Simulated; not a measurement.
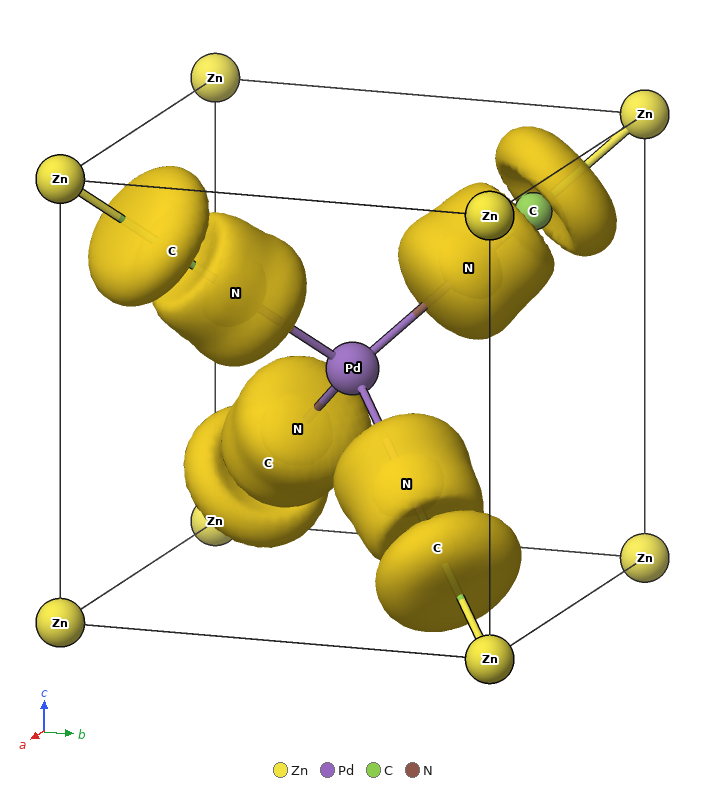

*ZnPdC₄N₄. Isosurface of the ELF at 0.7 (yellow), seen slightly off an axis. Core shells and regions of very low density are left out. Sticks mark near contacts.*

Space group P-43m; a structure generated by program, which may or may not match a known phase; spin-polarised.

All numbers below come from DFT PBE, scalar-relativistic, plane waves, PAW.

In a PAW calculation such maps are meaningful between the atoms, not at the nuclei.

```yaml
crystal:
  lattice:
    - [6.07943, 0.00000, 0.00000]
    - [0.00000, 6.07943, 0.00000]
    - [0.00000, 0.00000, 6.07943]
  atoms:
    - { symbol: Zn, position: [0.00000, 0.00000, 0.00000] }
    - { symbol: Pd, position: [0.50000, 0.50000, 0.50000] }
    - { symbol: C, position: [0.19063, 0.19063, 0.19063] }
    - { symbol: C, position: [0.19063, 0.80937, 0.80937] }
    - { symbol: C, position: [0.80937, 0.19063, 0.80937] }
    - { symbol: C, position: [0.80937, 0.80937, 0.19063] }
    - { symbol: N, position: [0.30144, 0.30144, 0.30144] }
    - { symbol: N, position: [0.30144, 0.69856, 0.69856] }
    - { symbol: N, position: [0.69856, 0.30144, 0.69856] }
    - { symbol: N, position: [0.69856, 0.69856, 0.30144] }
```

> Where are the electrons localised?

At this value the surface marks out four lobes of the valence shell of C pointing towards Zn (polar bonds) and four regions on N in which the atom's valence shell and bonds are merged, counted in one cell of 10 atoms. Regions shared between cells count once.

Values along some short contacts:
C–N (1.17 Å): the ELF peaks at about 0.85 between the atoms. Zn–C (2.01 Å): the ELF peaks at about 0.95 in the valence shell of C, 0.6 Å from its nucleus, and is about 0.45 at the midpoint.

The PBE cell relaxation behind this (10 atoms in its input) needed 2.4 min of wall time on one thread of Arm Neoverse V2, with a peak memory of 0.63 GiB. The command was `dft run input.yaml --threads 1 --pin off --max-ram 2560MiB --backend cpu --events-out ev --progress --plain --runs-dir out`. The host was shared, and the program was a development build.
